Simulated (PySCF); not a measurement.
## Geometry relaxation, with input and output: C$_{4}$H$_{11}$ClO$_{3}$Si

The run: geometry relaxation of C$_{4}$H$_{11}$ClO$_{3}$Si, SMILES CO[Si](CCl)(OC)OC. Method and program: PBE0-D3(BJ)/def2-SVP geometry optimisation from a GFN2-xTB Hessian, gas phase (PySCF 2.14.0).

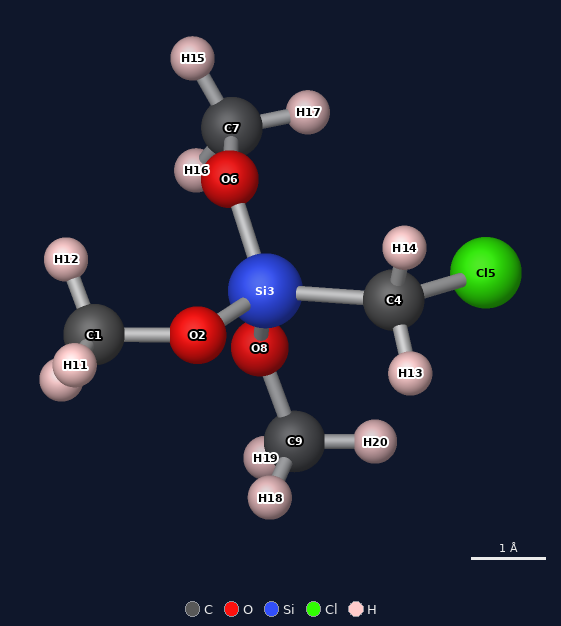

The starting structure (ball-and-stick view, seen at a tilt; atoms are numbered from 1 in the order of the input). Bond lengths as drawn: C–Cl 1.78 Å, C–H 1.09 Å, C–O 1.41 Å, C–Si 1.91 Å and O–Si 1.62 to 1.63 Å.

**Input**
```
{"job": {"kind": "geom", "xc": "PBE0", "basis": "def2-SVP", "d3": "d3bj", "grid": 1, "maxiter": 40}, "charge": 0, "multiplicity": 1}
C     -0.888650     2.559414    -0.733743
O     -0.674916     1.626051     0.296339
Si     0.079020     0.196502     0.205087
C      0.219317    -0.261782     2.056680
Cl     0.796668    -1.939529     2.231319
O      1.500138     0.416494    -0.532309
C      2.210333    -0.484687    -1.347911
O     -0.675652    -0.962649    -0.651347
C     -1.854406    -1.672709    -0.362795
H     -1.549427     2.143423    -1.496670
H     -1.351382     3.439375    -0.287048
H      0.058035     2.834561    -1.198580
H     -0.732688    -0.210776     2.578727
H      0.933070     0.361304     2.589121
H      3.050959     0.059219    -1.778272
H      1.570702    -0.868346    -2.142553
H      2.580591    -1.322660    -0.755376
H     -2.666856    -0.993763    -0.097002
H     -2.124828    -2.233752    -1.257559
H     -1.683817    -2.366083     0.462988
```

The first line tells a small driver script what to run in PySCF; the rest is the geometry in Å.

Machine: 1 CPU thread, shared host.

Launch command:
```bash
OMP_NUM_THREADS=1 python <driver script> task.json out
```

**What the program printed**
```
step      E/eV     max force
  0    -30838.72507   1.5233
  1    -30838.82042   0.7387
  2    -30838.84276   0.3015
  3    -30838.83912   0.2799
  4    -30838.84717   0.1320
  5    -30838.84789   0.0591
  6    -30838.84718   0.0852
  7    -30838.84680   0.1713
  8    -30838.84721   0.2335
  9    -30838.84690   0.2500
 10    -30838.84810   0.0959
 11    -30838.84851   0.1090
 12    -30838.84940   0.0334
 13    -30838.84949   0.0472
 14    -30838.84978   0.0451
 15    -30838.84983   0.0662
 16    -30838.85023   0.0421
 17    -30838.85043   0.0249
```

**Trajectory as extended XYZ (Å, eV, eV/Å), 5 of the 18 frames kept, from step=0 to step=17**
```
20
Properties=species:S:1:pos:R:3:forces:R:3 step=0 energy=-30838.72507
C    -0.8886    2.5594   -0.7337    0.1040  -0.4790   0.5120
O    -0.6749    1.6261    0.2963   -0.5880   0.7480   0.0040
Si    0.0790    0.1965    0.2051    0.0810  -0.4130   1.4640
C     0.2193   -0.2618    2.0567    0.0730  -0.1740  -0.8700
Cl    0.7967   -1.9395    2.2313    0.1530  -0.4520  -0.0540
O     1.5001    0.4165   -0.5323    0.7990   0.1140  -0.3880
C     2.2103   -0.4847   -1.3479   -0.3100   0.4450   0.4360
O    -0.6757   -0.9626   -0.6513   -0.4170  -0.4210  -0.3790
C    -1.8544   -1.6727   -0.3628    0.6600   0.3620  -0.0960
H    -1.5494    2.1434   -1.4967   -0.2710  -0.0220  -0.3260
H    -1.3514    3.4394   -0.2870   -0.1500   0.3390  -0.0180
H     0.0580    2.8346   -1.1986    0.3290   0.2030  -0.2360
H    -0.7327   -0.2108    2.5787   -0.4150   0.1780   0.1180
H     0.9331    0.3613    2.5891    0.2110   0.4000   0.1050
H     3.0510    0.0592   -1.7783    0.3120   0.0490  -0.2010
H     1.5707   -0.8683   -2.1426   -0.1560  -0.1960  -0.3370
H     2.5806   -1.3227   -0.7554    0.2100  -0.3310   0.1240
H    -2.6669   -0.9938   -0.0970   -0.3900   0.1640   0.0600
H    -2.1248   -2.2338   -1.2576   -0.2240  -0.2190  -0.1920
H    -1.6838   -2.3661    0.4630   -0.0110  -0.2950   0.2740
20
Properties=species:S:1:pos:R:3:forces:R:3 step=4 energy=-30838.84717
C    -0.8881    2.5895   -0.7425   -0.0020   0.0020  -0.0160
O    -0.7463    1.6657    0.3058   -0.0020  -0.0080   0.0090
Si    0.0367    0.2233    0.1883   -0.0050  -0.0020   0.0150
C     0.2286   -0.3410    1.9656    0.0070  -0.0220  -0.0030
Cl    0.9150   -2.0017    1.9993   -0.0130   0.0190  -0.0010
O     1.4711    0.4814   -0.5686    0.0560  -0.0920  -0.0630
C     2.2362   -0.4734   -1.2648   -0.0600  -0.0420   0.0150
O    -0.7685   -0.8958   -0.7186   -0.0140   0.0030   0.0040
C    -1.8781   -1.6504   -0.3140    0.0010  -0.0250  -0.0160
H    -1.5581    2.2070   -1.5325    0.0000   0.0010   0.0060
H    -1.3236    3.5161   -0.3403   -0.0030   0.0050   0.0060
H     0.0854    2.8288   -1.2020    0.0020   0.0040  -0.0060
H    -0.7280   -0.3573    2.5081    0.0090  -0.0040  -0.0140
H     0.9153    0.3179    2.5161   -0.0040  -0.0030  -0.0100
H     3.0680    0.0460   -1.7639    0.0040  -0.0060   0.0050
H     1.6347   -0.9960   -2.0323    0.0510   0.0580   0.1070
H     2.6569   -1.2332   -0.5796   -0.0420   0.0840  -0.0530
H    -2.7332   -1.0117   -0.0296    0.0010   0.0060   0.0000
H    -2.1975   -2.2875   -1.1538    0.0130   0.0160   0.0270
H    -1.6303   -2.3077    0.5385    0.0020   0.0050  -0.0140
20
Properties=species:S:1:pos:R:3:forces:R:3 step=8 energy=-30838.84721
C    -0.9050    2.5743   -0.7432    0.0010  -0.0350   0.0650
O    -0.7299    1.6650    0.3150   -0.0020   0.0300  -0.0390
Si    0.0482    0.2201    0.1865   -0.0040   0.0660  -0.0030
C     0.2390   -0.3525    1.9585    0.0060   0.0000   0.0320
Cl    0.9110   -2.0156    1.9924    0.0100  -0.0380  -0.0140
O     1.4837    0.4740   -0.5703   -0.1520   0.1390   0.1100
C     2.2540   -0.4750   -1.2503    0.0750  -0.0830  -0.0960
O    -0.7731   -0.8827   -0.7245    0.1410   0.0670  -0.0690
C    -1.8882   -1.6221   -0.3228   -0.0660  -0.0800  -0.0300
H    -1.5864    2.1765   -1.5129   -0.0340  -0.0430  -0.0360
H    -1.3433    3.5006   -0.3463   -0.0080   0.0310   0.0390
H     0.0542    2.8181   -1.2252    0.0590   0.0190  -0.0320
H    -0.7187   -0.3626    2.4979   -0.0100   0.0040   0.0050
H     0.9296    0.2998    2.5116   -0.0100   0.0080  -0.0080
H     3.0593    0.0483   -1.7884   -0.0140  -0.0250  -0.0210
H     1.6457   -1.0414   -1.9748    0.0300  -0.0090  -0.0230
H     2.7128   -1.1937   -0.5527    0.0350  -0.0400   0.0360
H    -2.7276   -0.9736   -0.0210   -0.0640   0.0290   0.0080
H    -2.2243   -2.2445   -1.1664   -0.0090   0.0160   0.0080
H    -1.6446   -2.2934    0.5162    0.0150  -0.0570   0.0690
20
Properties=species:S:1:pos:R:3:forces:R:3 step=13 energy=-30838.84949
C    -0.9050    2.5993   -0.7394   -0.0070  -0.0010   0.0010
O    -0.7240    1.6839    0.3109   -0.0010   0.0100   0.0020
Si    0.0387    0.2335    0.1700    0.0030  -0.0040   0.0160
C     0.2381   -0.3574    1.9377    0.0010  -0.0010  -0.0090
Cl    0.9118   -2.0223    1.9475    0.0040  -0.0010   0.0010
O     1.4683    0.4831   -0.5982    0.0020  -0.0010   0.0000
C     2.2562   -0.4903   -1.2345    0.0050  -0.0200  -0.0120
O    -0.7921   -0.8642   -0.7397   -0.0370  -0.0290   0.0040
C    -1.8876   -1.6306   -0.3159    0.0150   0.0090   0.0050
H    -1.5713    2.1929   -1.5201   -0.0030   0.0020  -0.0050
H    -1.3651    3.5135   -0.3355    0.0020  -0.0020   0.0050
H     0.0553    2.8676   -1.2106    0.0040  -0.0020   0.0000
H    -0.7165   -0.3749    2.4829   -0.0050   0.0000   0.0010
H     0.9308    0.2897    2.4938    0.0020   0.0010   0.0010
H     3.0505    0.0192   -1.8016   -0.0120  -0.0160   0.0060
H     1.6581   -1.1015   -1.9324    0.0220   0.0190   0.0280
H     2.7280   -1.1672   -0.5008   -0.0080   0.0230  -0.0220
H    -2.7367   -0.9992    0.0027    0.0120  -0.0060  -0.0020
H    -2.2284   -2.2548   -1.1558    0.0060   0.0030  -0.0010
H    -1.6128   -2.3009    0.5183   -0.0060   0.0150  -0.0190
20
Properties=species:S:1:pos:R:3:forces:R:3 step=17 energy=-30838.85043
C    -0.9047    2.6053   -0.7371   -0.0020  -0.0040   0.0060
O    -0.7304    1.6818    0.3074   -0.0020   0.0010  -0.0050
Si    0.0335    0.2321    0.1653    0.0030   0.0050   0.0000
C     0.2360   -0.3588    1.9322   -0.0020  -0.0020   0.0030
Cl    0.9230   -2.0183    1.9416   -0.0020   0.0000  -0.0010
O     1.4621    0.4846   -0.6043   -0.0060   0.0010   0.0050
C     2.2603   -0.4910   -1.2242    0.0080  -0.0150  -0.0070
O    -0.7966   -0.8668   -0.7439    0.0130   0.0070  -0.0090
C    -1.8901   -1.6348   -0.3228   -0.0060  -0.0070   0.0000
H    -1.6043    2.2251   -1.5017   -0.0010  -0.0040   0.0010
H    -1.3215    3.5341   -0.3203    0.0000   0.0040   0.0030
H     0.0527    2.8401   -1.2313    0.0050   0.0020  -0.0030
H    -0.7192   -0.3841    2.4765    0.0020  -0.0010   0.0000
H     0.9231    0.2934    2.4893   -0.0010   0.0000  -0.0010
H     3.0231    0.0160   -1.8350   -0.0120  -0.0100   0.0040
H     1.6611   -1.1477   -1.8777    0.0160   0.0130   0.0140
H     2.7728   -1.1222   -0.4777   -0.0070   0.0140  -0.0140
H    -2.7355   -1.0060    0.0088   -0.0060   0.0030   0.0000
H    -2.2372   -2.2487   -1.1675    0.0000   0.0000  -0.0010
H    -1.6120   -2.3145    0.5014    0.0010  -0.0060   0.0050
```

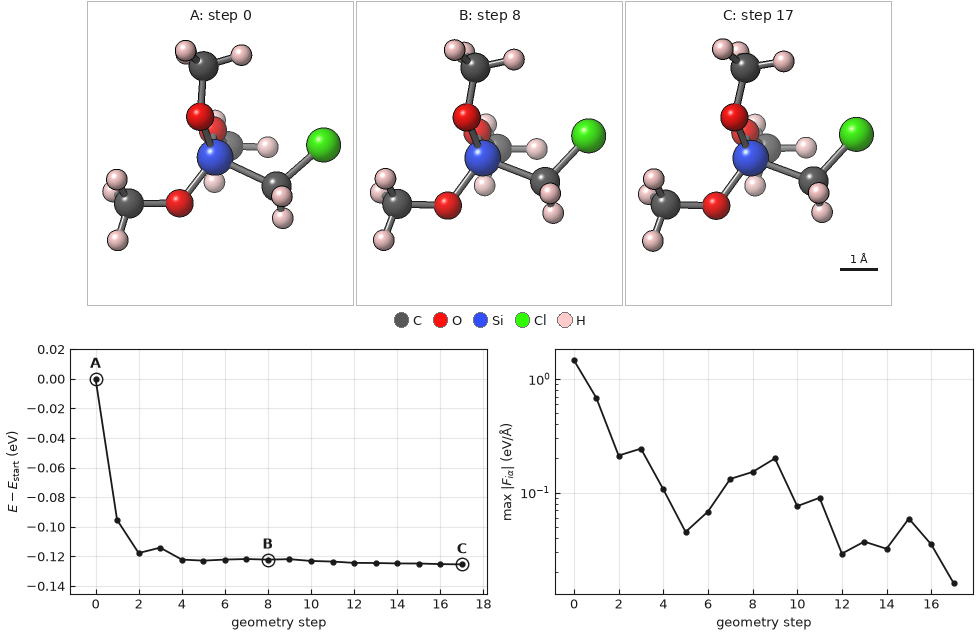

Frames of the relaxation (ball-and-stick view, seen at a tilt) above the curves, on which the letters mark them (steps are counted from 0).

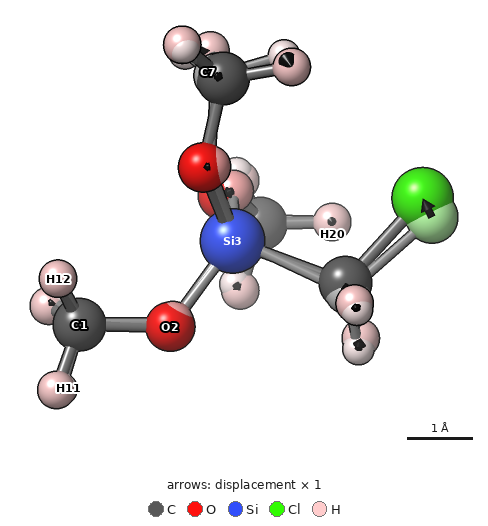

Start (faint) and end (solid) with the displacements as black arrows, at true length (ball-and-stick view, seen at a tilt). The two geometries are laid on each other by the best rigid fit. After 17 geometry steps the energy has fallen by 0.125 eV. Largest force component: 1.5 eV/Å at the start, 0.016 eV/Å at the end. The largest moves after the best rigid fit, 0.40 Å, are those of H16 and H17. By element the largest moves are H 0.40 Å, Cl 0.33 Å, O 0.18 Å, C 0.16 Å, Si 0.07 Å. Distances before and after: Si3–C4 1.913 → 1.874 Å, O2–Si3 1.619 → 1.645 Å, Si3–O8 1.627 → 1.650 Å, C4–Cl5 1.783 → 1.796 Å. Among the angles that change: Si3–O8–C9 129.8° → 126.3°, O2–Si3–C4 101.0° → 104.3°, C1–O2–Si3 128.0° → 124.9°. (Atoms are counted from 1 in the order of the input.)

**Results in brief**

```json
{"quantity": "outcome", "value": "converged"}
{"quantity": "total energy", "value": "−1133.306860 hartree"}
{"quantity": "wall time", "value": "15 min"}
{"quantity": "peak memory", "value": "0.86 GiB"}
```

Hardware: one thread of Intel Xeon at 2.5 GHz. The machine was shared with other jobs.
